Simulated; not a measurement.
# Quasiparticle gap of AlGaAs2 (zincblende [001] superlattice)

Wanted: the gap of AlGaAs2 (zincblende [001] superlattice) with a many-body correction, and the time that it takes.

Main program and level: unnamed code; PBEsol, then G0W0 on it, plane waves, PAW.

## (1) The structure

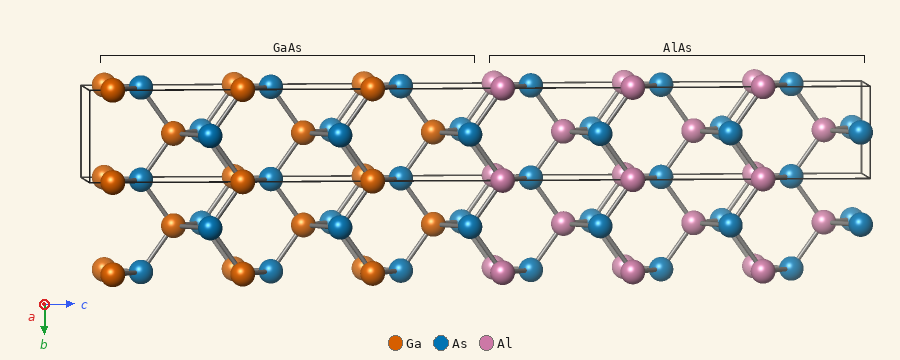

The cell as given, from the side, with the c axis across the page (gallium orange, arsenic blue, aluminium pink). 1×2×1 cells are drawn. Some periodic images of atoms are drawn too.

The cell holds 24 atoms: 6 Ga, 12 As and 6 Al. Its edges and angles: a = 4.000 Å, b = 4.000 Å, c = 33.944 Å, α = 90.0°, β = 90.0°, γ = 90.0°. It derives from GaAs. Regions: GaAs, 12 atoms (6 Ga and 6 As); AlAs, 12 atoms (6 Al and 6 As). The structure's axis is c.

The start is a generated structure, not a measured one. The default PAW set here is soft_1. Its files were made with PBE; for other functionals the partial waves and projectors stay those of PBE.

## (2) Relaxing the structure

The structure is relaxed first.

This step: DFT, PBEsol, plane waves, PAW.

The input, input.yaml:

```yaml
crystal:
  lattice:
    - [4.0002798379, 0.0, 0.0]
    - [0.0, 4.0002798379, 0.0]
    - [0.0, 0.0, 33.943513366]
  atoms:
    - { symbol: Ga, position: [0.0, 0.0, 0.0208594797] }
    - { symbol: As, position: [0.5, 0.0, 0.0624738536] }
    - { symbol: Ga, position: [0.5, 0.5, 0.1040882275] }
    - { symbol: As, position: [0.0, 0.5, 0.1457026014] }
    - { symbol: Ga, position: [0.0, 0.0, 0.1873169753] }
    - { symbol: As, position: [0.5, 0.0, 0.2289313492] }
    - { symbol: Ga, position: [0.5, 0.5, 0.2705457232] }
    - { symbol: As, position: [0.0, 0.5, 0.3121600971] }
    - { symbol: Ga, position: [0.0, 0.0, 0.353774471] }
    - { symbol: As, position: [0.5, 0.0, 0.3953888449] }
    - { symbol: Ga, position: [0.5, 0.5, 0.4370032188] }
    - { symbol: As, position: [0.0, 0.5, 0.4786175927] }
    - { symbol: Al, position: [0.0, 0.0, 0.5202319666] }
    - { symbol: As, position: [0.5, 0.0, 0.561950926] }
    - { symbol: Al, position: [0.5, 0.5, 0.6036698854] }
    - { symbol: As, position: [0.0, 0.5, 0.6453888449] }
    - { symbol: Al, position: [0.0, 0.0, 0.6871078043] }
    - { symbol: As, position: [0.5, 0.0, 0.7288267637] }
    - { symbol: Al, position: [0.5, 0.5, 0.7705457232] }
    - { symbol: As, position: [0.0, 0.5, 0.8122646826] }
    - { symbol: Al, position: [0.0, 0.0, 0.853983642] }
    - { symbol: As, position: [0.5, 0.0, 0.8957026014] }
    - { symbol: Al, position: [0.5, 0.5, 0.9374215609] }
    - { symbol: As, position: [0.0, 0.5, 0.9791405203] }
kpoints:
  mp_grid: { grid: [6, 6, 1] }
hamiltonian:
  xc: pbesol
  pseudopotentials: { kind: paw, paw: { folder: "./paw" } }
scf:
  occupations: { method: fermi_dirac, width: 0.02 }
relax:
  f_tol: 0.015
  max_steps: 100
  cell: {}
```

Started as:

```
> dft run input.yaml --threads 3 --pin off --max-ram 92160MiB --backend cuda --events-out ev --progress --plain --runs-dir out --devices 1 --max-vram 13GiB
```

Numbers of over 12 decimals in the logs are rounded to 6 here.

Output:

```text
Warning: <dir> the record states the generating functional pbe (its physics header spells it `PBE`), which answers neither for hamiltonian.xc's functional nor for the pbesol family's — results may be inconsistent (PPs are generated against a specific XC)
Warning: <dir> the record states the generating functional pbe (its physics header spells it `PBE`), which answers neither for hamiltonian.xc's functional nor for the pbesol family's — results may be inconsistent (PPs are generated against a specific XC)
Warning: <dir> the record states the generating functional pbe (its physics header spells it `PBE`), which answers neither for hamiltonian.xc's functional nor for the pbesol family's — results may be inconsistent (PPs are generated against a specific XC)
GPUs: using 1 of 1 available (devices: 1).
Engine: dft, x86_64-unknown-linux-gnu
Pseudopotentials: kind: paw
Pseudopotential: Ga, paw, valence charge 13, recommended cutoff 420 eV (normal), <dir>
Pseudopotential: As, paw, valence charge 15, recommended cutoff 420 eV (normal), <dir>
Pseudopotential: Al, paw, valence charge 3, recommended cutoff 420 eV (normal), <dir>
Functional definition: PBEsol
  exchange = pbesol_x
  correlation = pbesol_c
device memory: the entry about to start is reckoned to put 6.9 GiB on a device that reports 17.3 GiB free (of which the cap on the GPU budget leaves the run 13.0 GiB)
GPU FFT provider: cuFFT
GPU libraries: cuBLAS 13.8.2, cuFFT 12.4.0, cuSOLVER 12.3.4
Crystal: 24 atoms, lattice volume = 543.172 Å³
Basis set: ecut = 420 eV, 10617 PW (Γ), exchange–correlation on 54×54×480 points (8 copies of the dense FFT grid, shifted against one another)
Bands: 166, of which v1, the nominal top of the filled ones, is band 138 counted from 1 (137 counted from 0)
Symmetry: 4 space group operations
Space group: Pmm2 (ITA 25), of the structure as read, at distance tolerance 8.2e-5 Å
k-points: 16 of 36
Non-local potential: Ga, projectors of the file, l = 0: 2, l = 1: 2, l = 2: 3, l = 3: 1
Non-local potential: As, projectors of the file, l = 0: 2, l = 1: 2, l = 2: 3, l = 3: 1
Non-local potential: Al, projectors of the file, l = 0: 2, l = 1: 2, l = 2: 1
PAW form: soft (Blöchl's): semilocal exchange-correlation on the pseudo side does not see the compensation charge
PAW frozen core: Ga, regenerated for the run's functional, and the local potential with it (the file was generated under x = pbe(κ = 0.804, μ = 0.219515), c = pbe(β = 0.066725))
PAW frozen core: As, regenerated for the run's functional, and the local potential with it (the file was generated under x = pbe(κ = 0.804, μ = 0.219515), c = pbe(β = 0.066725))
PAW frozen core: Al, regenerated for the run's functional, and the local potential with it (the file was generated under x = pbe(κ = 0.804, μ = 0.219515), c = pbe(β = 0.066725))
PAW one-centre angular grid: Ga, 590 points (default); XC on 64 Gauss nodes
PAW one-centre angular grid: As, 590 points (default); XC on 64 Gauss nodes
PAW one-centre angular grid: Al, 110 points (default); XC on 64 Gauss nodes
Initial density: superposition of atomic densities (chi_scale 0.1, normalization cell, long waves 63 % of neutral atoms (reshape's long-wave potential 1.63 eV rms, cloud 2.41 Å wide))
Initial wavefunctions: pseudopotential atomic-orbital guess
GPU buffer pool allocated for 174960 grid points (all kernels)
GPU transforms: local potential and band sums: pruned to the plane-wave sphere, on 27×27×225
Functional: x = pbesol(κ = 0.804, μ = 0.123457), c = pbesol(β = 0.046)
SCF iter   1: F=—  HF=-83373.776950 eV  |F-HF|=—  |Δ(HF+E_count)|=         —  Δρ=4.17e-2  dr2=8.28e0  ethr=3.10e-3  ⟨swp⟩=5.8  Hψ=9460  notcnv=0  defer=45
preconditioner: auto → Resta (q_TF=auto, 2.437 Å⁻¹)  ε∞=3.4  [insulator: Δε(μ)=0.725 eV  Ē_g=12.872 eV  σ=0.020 eV  W_gap=1.00  n_scr=154 (ndim 8)  ℏωp=19.9 eV  f_vac=0.000  D(μ)=0.00/eV (n_scr^D=0)  ε∞_Penn≈3.4]
SCF iter   2: F=—  HF=-83372.506127 eV  |F-HF|=—  |Δ(HF+E_count)|=    1.27e0  Δρ=2.26e-2  dr2=2.69e0  ethr=3.00e-3  ⟨swp⟩=2.0  Hψ=3155  notcnv=0  defer=349
SCF iter   3: F=—  HF=-83371.894598 eV  |F-HF|=—  |Δ(HF+E_count)|=   6.12e-1  Δρ=4.08e-3  dr2=8.32e-2  ethr=9.74e-4  ⟨swp⟩=3.0  Hψ=5431  notcnv=0  defer=361
SCF iter   4: F=—  HF=-83371.821557 eV  |F-HF|=—  |Δ(HF+E_count)|=   7.30e-2  Δρ=2.00e-3  dr2=1.86e-2  ethr=3.01e-5  ⟨swp⟩=3.2  Hψ=4384  notcnv=0  defer=353
SCF iter   5: F=—  HF=-83371.830482 eV  |F-HF|=—  |Δ(HF+E_count)|=   8.93e-3  Δρ=4.58e-4  dr2=1.44e-3  ethr=6.75e-6  ⟨swp⟩=2.0  Hψ=3590  notcnv=0  defer=353
SCF iter   6: F=—  HF=-83371.830947 eV  |F-HF|=—  |Δ(HF+E_count)|=   4.65e-4  Δρ=1.29e-4  dr2=1.03e-4  ethr=5.21e-7  ⟨swp⟩=2.0  Hψ=4421  notcnv=0  defer=353
SCF iter   7: F=—  HF=-83371.830367 eV  |F-HF|=—  |Δ(HF+E_count)|=   5.81e-4  Δρ=5.90e-5  dr2=1.48e-5  ethr=3.73e-8  ⟨swp⟩=2.0  Hψ=4511  notcnv=0  defer=353
SCF iter   8: F=—  HF=-83371.831414 eV  |F-HF|=—  |Δ(HF+E_count)|=   1.05e-3  Δρ=1.23e-5  dr2=1.41e-6  ethr=5.36e-9  ⟨swp⟩=2.0  Hψ=4144  notcnv=0  defer=353
SCF iter   9: F=—  HF=-83371.831415 eV  |F-HF|=—  |Δ(HF+E_count)|=   6.78e-7  Δρ=5.87e-6  dr2=1.21e-7  ethr=5.09e-10  ⟨swp⟩=2.0  Hψ=3951  notcnv=0  defer=353
[...]
relax step   2: F+E_penalty+E_count = -83371.83538184 eV  Δ(F+E_penalty+E_count) = -3.967e-3 eV  max|allowed force component| = 5.255e-3 eV/Å  Δτ_max = 0.0154 Å  P = +0.019 GPa  Ω = 545.882 Å³  energy of the carried Pulay correction = -4.031e-4 eV  (6 SCF iters, dr2 threshold 4.93e-7 eV, accepted)
[...]
relax step   3: F+E_penalty+E_count = -83371.83554980 eV  Δ(F+E_penalty+E_count) = -1.680e-4 eV  max|allowed force component| = 8.816e-4 eV/Å  Δτ_max = 0.0022 Å  P = +0.002 GPa  Ω = 546.022 Å³  energy of the carried Pulay correction = -4.239e-4 eV  (6 SCF iters, dr2 threshold 1.59e-8 eV, accepted)
[...]
relax step   4: F+E_penalty+E_count = -83371.83602078 eV  Δ(F+E_penalty+E_count) = -4.710e-4 eV  max|allowed force component| = 8.817e-4 eV/Å  Δτ_max = 0.0000 Å  P = +0.002 GPa  Ω = 546.022 Å³  stress off target by 4.81e-3 GPa  SCF on the basis re-selected at this cell (its energy is not comparable with the rows above)  (6 SCF iters)
basis re-selected at this cell: Δ(F+E_penalty+E_count) = -4.710e-4 eV, ΔP = +0.000 GPa vs the last step (what re-selecting the basis moved, of the pressure what is left beyond the Pulay correction that the steps carried, after the strain that the cell walked since its last selection, with what the two solves' SCF thresholds leave and, on support functions, any second-order correction that the steps lacked; it is no m [...]
SCF converged after 6 iterations
Free energy (F): -83371.836021 eV
Harris-Foulkes:  -83371.836021 eV  (|F-HF|=4.37e-11)
Internal energy: -83371.836021 eV  (E = F + TS)
E sigma→0 (E₀):  -83371.836021 eV
Fermi energy:    7.414587 eV
--- Per-component energies (eV) ---
  E_band       = -3634.540135
  E_kinetic    = 1982.982669
  E_local      = -66447.264457  (includes V_loc(G=0)·N_el)
  E_nonlocal   = -5195.162790
  E_hartree    = 35623.178257
  E_xc         = -1441.224898
  E_vxc        = -1397.454622  (∫ρ·V_xc dr)
  E_paw        = -38107.548009  (= ΣΔE_a)
  E_vpaw       = -3823.995708  (= ΣTr[D̂ρ^β])
  E_aug_tail   = -0.001602  (compensation charges beyond the density's cutoff)
  E_ewald      = -9803.685063
  E_core_change = 16.889871  (= ΣΔE_core)
  E_smearing   = -0.000000  (= −TS)
  E_closure    = 0.000000  (closes the sum)
  Σ components = -83371.836021   (vs F -83371.836021, Δ=0.00e0)
--- Forces (eV/Å), atoms counted from 1 ---
  atom   1  Ga     0.00000000     0.00000000    -0.00056013
  atom   2  As     0.00000000     0.00000000    -0.00014188
  atom   3  Ga     0.00000000     0.00000000     0.00006572
  atom   4  As     0.00000000     0.00000000    -0.00000848
  atom   5  Ga     0.00000000     0.00000000     0.00001054
  atom   6  As     0.00000000     0.00000000    -0.00000911
  atom   7  Ga     0.00000000     0.00000000    -0.00000743
  atom   8  As     0.00000000     0.00000000     0.00002405
  atom   9  Ga     0.00000000     0.00000000    -0.00001472
  atom  10  As     0.00000000     0.00000000     0.00015259
  atom  11  Ga     0.00000000     0.00000000     0.00053496
  atom  12  As     0.00000000     0.00000000     0.00076521
  atom  13  Al     0.00000000     0.00000000    -0.00088173
  atom  14  As     0.00000000     0.00000000     0.00013505
  atom  15  Al     0.00000000     0.00000000     0.00001989
  atom  16  As     0.00000000     0.00000000     0.00005426
  atom  17  Al     0.00000000     0.00000000    -0.00003382
  atom  18  As     0.00000000     0.00000000    -0.00000032
  atom  19  Al     0.00000000     0.00000000     0.00004060
  atom  20  As     0.00000000     0.00000000    -0.00006441
  atom  21  Al     0.00000000     0.00000000    -0.00004610
  atom  22  As     0.00000000     0.00000000    -0.00016829
  atom  23  Al     0.00000000     0.00000000     0.00088020
  atom  24  As     0.00000000     0.00000000    -0.00074658
  max |Σ_I F_I| component: 7.44e-8 eV/Å
--- Stress (GPa, compression-positive) ---
        0.001266       0.000000       0.000000
        0.000000       0.000978       0.000000
        0.000000       0.000000       0.004815
  P = ⅓ Tr σ = 0.0024 GPa (0.024 kbar)
--- Band table (eV; the first three rows and the last of 16) ---
  k-point 0: bands = [... 134 lower, 6.5771, 6.8768, 6.9362, 6.9362, 7.8782, 8.0280, 8.2147, 8.4127, ... 24 higher]
  k-point 1: bands = [... 134 lower, 6.5443, 6.5566, 6.5988, 6.8415, 8.5055, 8.6785, 8.7584, 8.7710, ... 24 higher]
  k-point 2: bands = [... 134 lower, 6.0818, 6.2306, 6.3343, 6.4807, 8.3966, 8.4280, 8.9006, 9.0270, ... 24 higher]
  k-point 15: bands = [... 134 lower, 4.4273, 4.4291, 4.4306, 4.4306, 8.0960, 8.1193, 8.6587, 8.6963, ... 24 higher]
--- Relaxed structure (3 steps of the walk, 3 accepted, 1 SCFs on fresh bases) ---
  F+E_penalty+E_count = -83371.83602078 eV   max|allowed force component| = 8.817e-4 eV/Å   (the final SCF, on the basis selected at the relaxed cell)
  cell:  # Å, volume = 546.0225 Å³
    - [4.011691, 0.0, 0.0]
    - [0.0, 4.011702, 0.0]
    - [0.0, 0.0, 33.927693]
  atoms:
    - { symbol: Ga, position: [0.0, 0.0, 0.021152] }
    - { symbol: As, position: [0.5, 0.0, 0.062699] }
    - { symbol: Ga, position: [0.5, 0.5, 0.104232] }
    - { symbol: As, position: [0.0, 0.5, 0.145778] }
    - { symbol: Ga, position: [0.0, 0.0, 0.187329] }
    - { symbol: As, position: [0.5, 0.0, 0.228879] }
    - { symbol: Ga, position: [0.5, 0.5, 0.270429] }
    - { symbol: As, position: [0.0, 0.5, 0.311980] }
    - { symbol: Ga, position: [0.0, 0.0, 0.353526] }
    - { symbol: As, position: [0.5, 0.0, 0.395058] }
    - { symbol: Ga, position: [0.5, 0.5, 0.436606] }
    - { symbol: As, position: [0.0, 0.5, 0.478303] }
    - { symbol: Al, position: [0.0, 0.0, 0.519954] }
    - { symbol: As, position: [0.5, 0.0, 0.561731] }
    - { symbol: Al, position: [0.5, 0.5, 0.603518] }
    - { symbol: As, position: [0.0, 0.5, 0.645309] }
    - { symbol: Al, position: [0.0, 0.0, 0.687093] }
    - { symbol: As, position: [0.5, 0.0, 0.728879] }
    - { symbol: Al, position: [0.5, 0.5, 0.770665] }
    - { symbol: As, position: [0.0, 0.5, 0.812450] }
    - { symbol: Al, position: [0.0, 0.0, 0.854241] }
    - { symbol: As, position: [0.5, 0.0, 0.896028] }
    - { symbol: Al, position: [0.5, 0.5, 0.937804] }
    - { symbol: As, position: [0.0, 0.5, 0.979455] }
```

Elapsed: 31 s, on 1 × NVIDIA H100 80GB HBM3 (shared by 6 runs) with 3 threads of AMD EPYC 7R13 (Zen 3), shared host; peak memory 1.1 GiB.

Relaxation path:

```csv
step,energy less that of the first step (eV),largest force component (eV/Å),pressure (GPa),volume (Å³)
1,0.0000,0.0331,0.38,543.17
2,-0.0040,0.0053,0.02,545.88
3,-0.0041,0.0009,0.00,546.02
4*,-0.0046,0.0009,0.00,546.02
```

Relaxation steps marked * repeat the geometry before them on a plane-wave basis chosen anew for their cell, so energy and pressure can jump there.

Forces are held to the 4 operations that the run works with; a distortion that breaks them can't arise in this run.

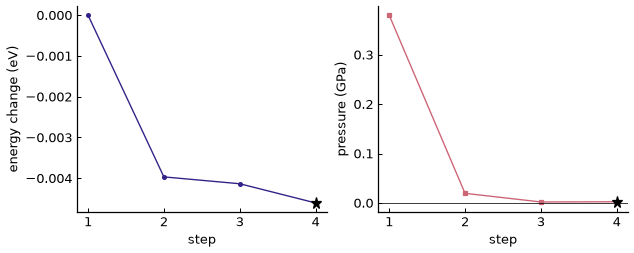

Energy and pressure along the relaxation. Stars mark steps on a basis chosen anew.

```csv
cell as run,before,after,change
a (Å),4.000,4.012,+0.3 %
b (Å),4.000,4.012,+0.3 %
c (Å),33.944,33.928,-0.0 %
volume (Å³/atom),22.63,22.75,+0.5 %
```

The atoms that moved most (Å, as changes of fractional coordinates times the final cell):

```csv
atom,dx,dy,dz,length
Ga11,0.000,0.000,-0.013,0.013
Al23,0.000,0.000,0.013,0.013
As10,0.000,0.000,-0.011,0.011
As22,0.000,0.000,0.011,0.011
As24,0.000,0.000,0.011,0.011
As12,0.000,0.000,-0.011,0.011
Ga1,0.000,0.000,0.010,0.010
Al13,0.000,0.000,-0.009,0.009
```

The program's warnings for this run: band table not solved further; pseudo functional mismatch.

(Part 1 of 3 ends here.)

[Paths, hosts, dates, memory and timing lines, banners, echoed tables and standing remarks are left out of the program output.]

[Logs are printed without paths, hosts, clocks, repeated set-up lines and the standing remarks that a program may print on its own settings, such as how far it seeks lower states.]

[Runs of the session that timed out or met a known fault of the program may be left out.]

[Cells called generated may have been cut or substituted from an entry of the Crystallography Open Database or the Materials Project.]

[Hosts, paths, dates, database ids (printed as entryN), source tags and the programs' standing remarks are cut or masked in the printed files.]

[Where an RPA ε∞ is given, it is that of the G0W0 mesh and is not shown converged in it. Names of k-points follow the symmetry that the program found, which can be lower than the space group named. Band edges on a path are those of the sampled points; other points can move an edge, and change direct to indirect where valleys lie close.]

[Hybrid gaps are those of their k-mesh and are not shown converged in it.]
